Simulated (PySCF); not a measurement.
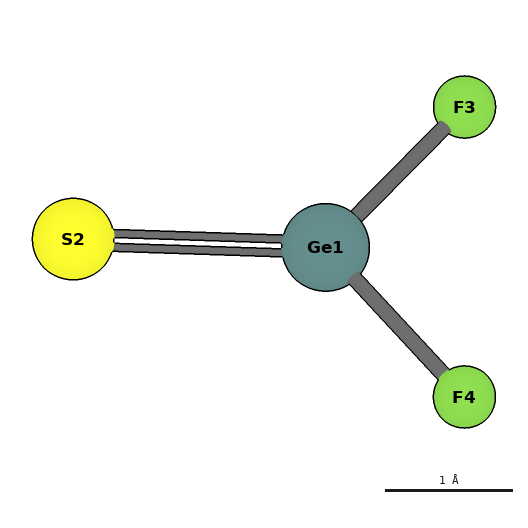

The atoms are numbered. Computed geometry: PBE0/def2-TZVP optimisation.

What are the angles S2–Ge1–F3, F3–Ge1–F4?

```tsv
angle	degrees
S2–Ge1–F3	130.2
F3–Ge1–F4	99.7
```

Run time: the run behind this (4 atoms in its input) took 51 s of wall time on 4 threads (processor not recorded).
